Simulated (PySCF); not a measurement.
# Geometry relaxation, with input and output: SiH3F

System: SiH3F.
Method: RKS PBE0-D4/def2-TZVP, density fitting (PySCF 2.14.0).

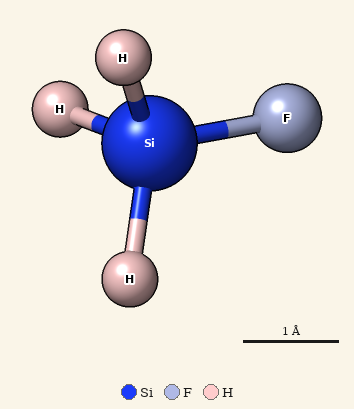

Figure 1. The starting structure (ball-and-stick view, seen at a tilt).

Key numbers:

```csv
quantity,value
outcome,converged
total energy,−10640.1894 eV
largest force (length of the vector) at the end,0.006 eV/Å
hardware,"4 threads of Arm Neoverse V2, 23 GiB of memory available, shared host"
wall time,13 s (CPU time 39 s)
peak memory,0.82 GiB
```

Input:
```python
import json, numpy as np
from pyscf import gto, scf, dft, mp, cc
EV, BOHR = 27.211386245988, 0.529177210903
mol = gto.M(atom="""
Si -0.639761 0.641327 -1.032293
F 0.753252 1.392426 -0.755369
H -0.431750 -0.733888 -1.535486
H -1.543579 0.709471 0.136207
H -1.258298 1.436772 -2.131047
""", basis="def2-tzvp", charge=0, spin=0, max_memory=7225, verbose=0)
def mean_field(mol, dm=None):
    mf = dft.RKS(mol, xc="pbe0").density_fit()
    mf.conv_tol = 1e-9; mf.grids.level = 4
    mf.kernel(dm0=dm)
    if not mf.converged: mf = mf.newton().run(mf.mo_coeff, mf.mo_occ)
    assert mf.converged
    return mf
def d4(mol):
    from pyscf.dispersion.dftd4 import DFTD4Dispersion
    real = gto.M(atom=[(mol.atom_pure_symbol(i), mol.atom_coord(i)) for i in range(5)], unit='B', charge=mol.charge, spin=None, basis='def2-svp', verbose=0)
    r = DFTD4Dispersion(real, xc="pbe0", atm=True).get_dispersion(grad=True); return r["energy"], r["gradient"]
def energy_and_gradient(mol, dm=None):
    mf = mean_field(mol, dm); e, g = d4(mol)
    return mf, (mf.e_tot + e) * EV, (mf.nuc_grad_method().kernel()[:5] + g) * EV / BOHR
out = {}
# rational-function steps on a BFGS-updated Hessian; the first Hessian (eV/A^2) comes from GFN2-xTB
H = np.load("h0.npy"); x = mol.atom_coords(unit="A").ravel(); dm = old = None; trust = 0.2; steps = []
for it in range(90):
    mol.set_geom_(x.reshape(-1, 3), unit="A"); mf, e, g = energy_and_gradient(mol, dm); g = g.ravel(); dm = mf.make_rdm1()
    print(f"relax step {it + 1}: E = {e:.6f} eV, largest force component {abs(g).max():.4f} eV/A", flush=True); steps.append([e, x.reshape(-1, 3).tolist(), (-g).reshape(-1, 3).tolist()])
    if abs(g).max() < 0.008: out['converged'] = True; break
    if old is not None:
        s, z = x - old[0], g - old[1]
        if s @ z > 1e-8: H = H + np.outer(z, z) / (s @ z) - np.outer(H @ s, H @ s) / (s @ H @ s)
        trust = max(0.03, trust / 2) if e > old[2] + 1e-4 else min(0.35, trust * 1.3)
    w, V = np.linalg.eigh(H); w = np.maximum(abs(w), 0.08); f = V.T @ g; M = np.diag(np.append(w, 0.0)); M[-1, :-1] = M[:-1, -1] = f
    dx = V @ (-f / (w - np.linalg.eigvalsh(M)[0])); big = np.linalg.norm(dx.reshape(-1, 3), axis=1).max(); dx *= min(1, trust / big)
    old = (x, g, e); x = x + dx
out.update(energy=e, forces=steps[-1][2], positions=steps[-1][1], steps=steps)
out['s2'] = mf.spin_square()[0]; out['nelec'] = mol.nelec
print(f"Total energy {out['energy']:.6f} eV, <S^2> {out['s2']:.4f}")
json.dump(out, open("out.json", "w"), default=float)
```

Launched with:
```bash
OMP_NUM_THREADS=4 python run.py
```

Log:
```
relax step 1: E = -10640.140146 eV, largest force component 0.7425 eV/A
relax step 2: E = -10640.174684 eV, largest force component 0.5087 eV/A
relax step 3: E = -10640.189076 eV, largest force component 0.1478 eV/A
relax step 4: E = -10640.189189 eV, largest force component 0.0972 eV/A
relax step 5: E = -10640.189442 eV, largest force component 0.0045 eV/A
```

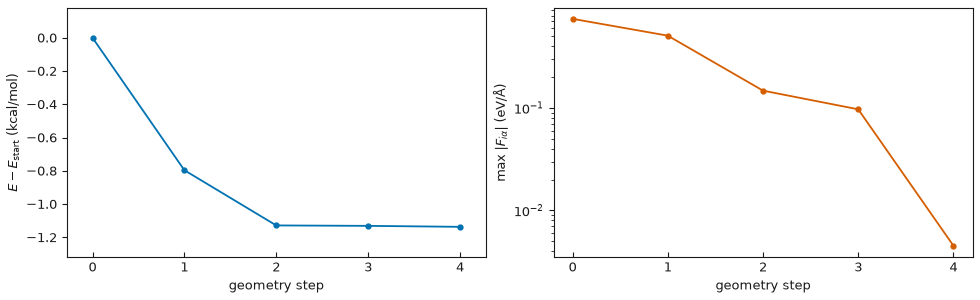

Figure 2. Progress of the relaxation, step by step (the first geometry is step 0 here and step 1 in the log).

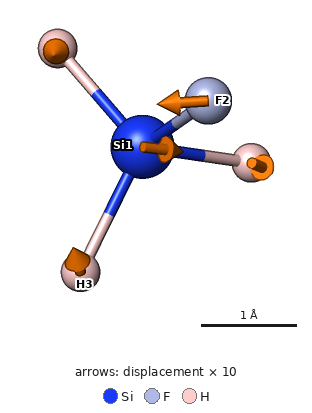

Figure 3. The starting structure with the displacements as orange arrows, magnified 10 times (ball-and-stick view, seen at a tilt). The two geometries are laid on each other by the best rigid fit. The atom that moves furthest after the best rigid fit is F2 (0.055 Å). Largest moves by element: F 0.055 Å, Si 0.054 Å, H 0.048 Å. Among the contacts that change: Si1–H5 1.491 → 1.482 Å, Si1–F2 1.607 → 1.600 Å. Among the angles that change: F2–Si1–H5 103.7° → 108.3°, F2–Si1–H3 111.8° → 108.3°, H3–Si1–H5 107.7° → 110.6°. After 4 geometry steps the energy has fallen by 1.14 kcal/mol. The largest force component goes from 0.74 to 0.0045 eV/Å. (Atoms are counted from 1 in the order of the input.)

```
Total energy -10640.189442 eV, <S^2> 0.0000
```

Trajectory as extended XYZ (Å, eV, eV/Å), 5 frames, from step=1 to step=5:
```
5
Properties=species:S:1:pos:R:3:forces:R:3 step=1 energy=-10640.14015
Si   -0.6398    0.6413   -1.0323   -0.1587   0.7241  -0.7425
F     0.7533    1.3924   -0.7554   -0.1350  -0.3811   0.2415
H    -0.4318   -0.7339   -1.5355    0.1627  -0.0896   0.2317
H    -1.5436    0.7095    0.1362    0.1889  -0.1240   0.1935
H    -1.2583    1.4368   -2.1310   -0.0557  -0.1290   0.0763
5
Properties=species:S:1:pos:R:3:forces:R:3 step=2 energy=-10640.17468
Si   -0.6691    0.6873   -1.0927    0.3190  -0.3368   0.5087
F     0.7517    1.3230   -0.6975   -0.1667   0.1004  -0.2000
H    -0.3941   -0.7173   -1.4966   -0.1124   0.0951  -0.0773
H    -1.4870    0.7045    0.1495   -0.0642   0.0313  -0.1524
H    -1.3123    1.4501   -2.1786    0.0254   0.1114  -0.0798
5
Properties=species:S:1:pos:R:3:forces:R:3 step=3 energy=-10640.18908
Si   -0.6529    0.6752   -1.0718   -0.1478  -0.0688  -0.0394
F     0.7443    1.3756   -0.7498    0.1195   0.0573   0.0309
H    -0.3923   -0.7230   -1.4897    0.0075   0.0115  -0.0038
H    -1.4846    0.6986    0.1551    0.0090   0.0110  -0.0047
H    -1.3138    1.4308   -2.1636    0.0125  -0.0115   0.0182
5
Properties=species:S:1:pos:R:3:forces:R:3 step=4 energy=-10640.18919
Si   -0.6549    0.6709   -1.0694    0.0972   0.0830  -0.0063
F     0.7557    1.3447   -0.7155   -0.0780  -0.0450  -0.0137
H    -0.4093   -0.7220   -1.5056    0.0030  -0.0312   0.0039
H    -1.5031    0.7029    0.1431   -0.0124  -0.0117   0.0265
H    -1.2798    1.4536   -2.1605   -0.0097   0.0051  -0.0109
5
Properties=species:S:1:pos:R:3:forces:R:3 step=5 energy=-10640.18944
Si   -0.6537    0.6730   -1.0706   -0.0029  -0.0044   0.0021
F     0.7510    1.3599   -0.7323    0.0045   0.0010   0.0021
H    -0.3993   -0.7234   -1.4964   -0.0003   0.0020   0.0005
H    -1.4922    0.7006    0.1509    0.0012   0.0001  -0.0019
H    -1.2968    1.4417   -2.1618   -0.0024   0.0010  -0.0023
```
